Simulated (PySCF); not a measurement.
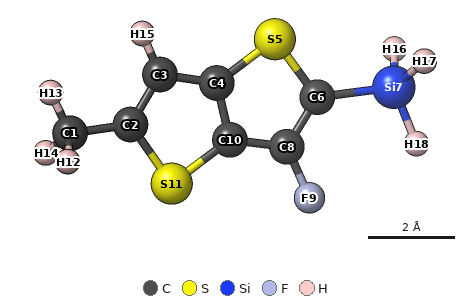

The structure (ball-and-stick view, seen at a tilt; atoms are numbered from 1 in the order of the input). Bond lengths as drawn: C–C 1.36 to 1.49 Å, C–F 1.34 Å, C–H 1.07 to 1.09 Å, C–S 1.73 to 1.75 Å, C–Si 1.88 Å and H–Si 1.46 Å.

**C7H7FS2Si: one change and its effect**

System: C7H7FS2Si.
Method of run A: GIAO B3LYP/6-31G* NMR shielding, non-relativistic, gas phase (PySCF 2.14.0).

The geometry comes from this level: GFN2-xTB. Text and figures count atoms from 1; the logs count them from 0 in places.

### Input, run A
```
{"job": {"xc": "B3LYP", "basis": "6-31G*", "kind": "nmr", "pop": false}, "charge": 0, "multiplicity": 1}
C     -3.879546     0.037083    -0.061824
C     -2.394256     0.021257    -0.031392
C     -1.581249    -0.241099     1.026789
C     -0.218149    -0.162894     0.673942
S      1.278550    -0.375189     1.510054
C      2.198915    -0.028718     0.067886
Si     4.077735    -0.042315     0.079999
C      1.363390     0.231166    -0.978433
F      1.816774     0.528298    -2.208005
C     -0.006362     0.161059    -0.659377
S     -1.504205     0.373496    -1.496266
H     -4.255662    -0.692824    -0.778174
H     -4.274860    -0.199051     0.922858
H     -4.245903     1.017791    -0.364072
H     -1.934112    -0.479304     2.013076
H      4.522325     0.953447     1.056941
H      4.509176    -1.381533     0.484862
H      4.518679     0.285648    -1.270519
```

The first line tells a small driver script what to run in PySCF; the rest is the geometry in Å.

Command:
```bash
OMP_NUM_THREADS=1 python <driver script> task.json out
```

Hardware: 1 CPU thread, shared host.

### Output (run A)
```
coarse grid: 17904 points
cycle   1  E = -1456.6804194550  dE =  2.005e+00  |g| = 5.729e-01  |ddm| = 4.742e+00
cycle   2  E = -1456.6372155350  dE =  4.320e-02  |g| = 7.506e-01  |ddm| = 1.183e+00
cycle   3  E = -1456.7481166105  dE = -1.109e-01  |g| = 9.593e-02  |ddm| = 7.366e-01
cycle   4  E = -1456.7497367049  dE = -1.620e-03  |g| = 5.249e-02  |ddm| = 1.622e-01
cycle   5  E = -1456.7504559800  dE = -7.193e-04  |g| = 1.519e-02  |ddm| = 7.735e-02
cycle   6  E = -1456.7505157767  dE = -5.980e-05  |g| = 4.422e-03  |ddm| = 2.273e-02
cycle   7  E = -1456.7505205018  dE = -4.725e-06  |g| = 1.916e-03  |ddm| = 7.000e-03
final grid: 163088 points
cycle   8  E = -1456.6334652484  dE = -1.661e-05  |g| = 8.316e-03  |ddm| = 3.507e-02
cycle   9  E = -1456.6334323889  dE =  3.286e-05  |g| = 1.393e-02  |ddm| = 2.325e-02
cycle  10  E = -1456.6334818717  dE = -4.948e-05  |g| = 1.884e-03  |ddm| = 1.646e-02
cycle  11  E = -1456.6334828045  dE = -9.328e-07  |g| = 3.874e-04  |ddm| = 2.228e-03
cycle  12  E = -1456.6334828374  dE = -3.296e-08  |g| = 1.160e-04  |ddm| = 4.893e-04
cycle  13  E = -1456.6334828404  dE = -2.990e-09  |g| = 3.420e-05  |ddm| = 1.476e-04
cycle  14  E = -1456.6334828407  dE = -2.619e-10  |g| = 1.891e-05  |ddm| = 6.561e-05
converged SCF energy = -1456.6334828407

GIAO shielding tensors (ppm)
atom      isotropic    diamagn.    paramagn.     s11        s22        s33       span
  0 C      173.600     248.555     -74.955    162.312    164.266    194.223     31.911
  1 C       47.716     261.468    -213.752    -17.768     40.673    120.242    138.010
  2 C       81.213     260.736    -179.523     15.183     77.846    150.611    135.428
  3 C       50.390     263.524    -213.134     -0.307     25.745    125.734    126.041
  4 S      392.798    1063.783    -670.986    256.250    459.832    462.311    206.061
  5 C       85.509     266.267    -180.759     33.756     75.341    147.430    113.674
  6 Si     470.132     883.325    -413.193    459.396    460.441    490.558     31.162
  7 C       42.305     253.693    -211.388    -22.056     67.925     81.048    103.104
  8 F      312.921     472.192    -159.270    199.664    323.300    415.800    216.136
  9 C       67.220     265.765    -198.545     18.521     56.689    126.450    107.929
 10 S      369.645    1063.481    -693.836    221.862    439.454    447.620    225.758
 11 H       29.852      28.524       1.327     24.961     28.797     35.796     10.835
 12 H       30.129      28.358       1.772     25.048     29.682     35.658     10.609
 13 H       29.852      28.526       1.326     24.954     28.808     35.795     10.841
 14 H       25.968      32.070      -6.102     21.874     27.012     29.019      7.144
 15 H       27.969      29.415      -1.446     24.100     26.407     33.401      9.301
 16 H       27.969      29.416      -1.447     24.103     26.403     33.402      9.300
 17 H       27.613      29.219      -1.605     23.313     27.339     32.188      8.876
```

Run B used a changed input.

### The two runs side by side

| quantity | run A | run B |
| --- | --- | --- |
| outcome | converged | converged |
| total energy (hartree) | −1456.633483 | −1455.786163 |
| HOMO (eV) | −5.82 | −6.09 |
| LUMO (eV) | −0.99 | −0.91 |
| dipole moment (D) | 2.11 | 2.16 |
| shielding of C1 (ppm) | 173.6 | 177.6 |
| shielding of C2 (ppm) | 47.7 | 52.0 |
| shielding of C4 (ppm) | 50.4 | 54.5 |
| shielding of S5 (ppm) | 392.8 | 408.6 |
| shielding of C6 (ppm) | 85.5 | 90.6 |
| shielding of C10 (ppm) | 67.2 | 71.4 |
| shielding of S11 (ppm) | 369.6 | 383.9 |
| SCF iterations | 14 | 14 |
| basis functions | 180 | 180 |
| wall time (shared host) | 55 s | 56 s |

What was changed in the input?

The change (lines with − go, lines with + come):
```diff
-"xc": "B3LYP"
+"xc": "PBE0"
```

The total energies belong to different methods, so their difference says nothing on which is more stable or more accurate. The HOMO goes from −5.82 to −6.09 eV. The LUMO goes from −0.99 to −0.91 eV. The dipole moment goes from 2.11 to 2.16 D. Of all shieldings, the largest change is that of S5, by +15.8 ppm. The functional changes from B3LYP to PBE0. The number of SCF iterations is the same.

### Output (run B)
```
coarse grid: 17904 points
cycle   1  E = -1455.8390366797  dE =  2.087e+00  |g| = 5.137e-01  |ddm| = 4.704e+00
cycle   2  E = -1455.8167047121  dE =  2.233e-02  |g| = 6.353e-01  |ddm| = 9.845e-01
cycle   3  E = -1455.8932828431  dE = -7.658e-02  |g| = 8.407e-02  |ddm| = 5.932e-01
cycle   4  E = -1455.8944635669  dE = -1.181e-03  |g| = 4.733e-02  |ddm| = 1.425e-01
cycle   5  E = -1455.8950560564  dE = -5.925e-04  |g| = 1.219e-02  |ddm| = 6.862e-02
cycle   6  E = -1455.8950931899  dE = -3.713e-05  |g| = 3.739e-03  |ddm| = 1.823e-02
cycle   7  E = -1455.8950967561  dE = -3.566e-06  |g| = 1.392e-03  |ddm| = 5.722e-03
final grid: 163088 points
cycle   8  E = -1455.7861181287  dE = -1.582e-05  |g| = 1.287e-02  |ddm| = 4.104e-02
cycle   9  E = -1455.7860593210  dE =  5.881e-05  |g| = 1.968e-02  |ddm| = 3.669e-02
cycle  10  E = -1455.7861622635  dE = -1.029e-04  |g| = 1.931e-03  |ddm| = 2.401e-02
cycle  11  E = -1455.7861632064  dE = -9.429e-07  |g| = 4.668e-04  |ddm| = 2.452e-03
cycle  12  E = -1455.7861632607  dE = -5.429e-08  |g| = 1.446e-04  |ddm| = 6.163e-04
cycle  13  E = -1455.7861632653  dE = -4.599e-09  |g| = 4.032e-05  |ddm| = 1.667e-04
cycle  14  E = -1455.7861632656  dE = -3.565e-10  |g| = 1.753e-05  |ddm| = 6.807e-05
converged SCF energy = -1455.7861632656

GIAO shielding tensors (ppm)
atom      isotropic    diamagn.    paramagn.     s11        s22        s33       span
  0 C      177.608     248.263     -70.656    165.628    168.547    198.648     33.020
  1 C       52.003     263.359    -211.356    -14.111     45.086    125.034    139.145
  2 C       83.894     260.727    -176.833     17.373     79.745    154.564    137.191
  3 C       54.508     264.524    -210.016      3.719     29.553    130.251    126.532
  4 S      408.565    1062.812    -654.247    272.853    474.658    478.183    205.330
  5 C       90.616     267.562    -176.946     37.503     81.567    152.779    115.276
  6 Si     471.742     883.374    -411.632    460.669    463.208    491.349     30.680
  7 C       45.773     252.555    -206.782    -18.910     71.874     84.356    103.266
  8 F      313.577     471.997    -158.420    198.183    324.042    418.506    220.323
  9 C       71.402     266.734    -195.332     22.856     60.532    130.818    107.962
 10 S      383.945    1062.594    -678.650    237.965    456.077    457.793    219.828
 11 H       29.746      28.252       1.494     24.675     28.592     35.970     11.296
 12 H       29.963      28.082       1.881     24.639     29.425     35.824     11.185
 13 H       29.746      28.254       1.493     24.667     28.604     35.968     11.302
 14 H       25.742      31.812      -6.070     21.463     27.071     28.691      7.228
 15 H       27.734      28.989      -1.255     23.785     26.130     33.286      9.501
 16 H       27.734      28.990      -1.256     23.788     26.127     33.287      9.500
 17 H       27.376      28.843      -1.467     22.973     27.109     32.045      9.072
```

Hardware for the timed runs behind this: one thread of Arm Neoverse N1. The machines were shared with other jobs.
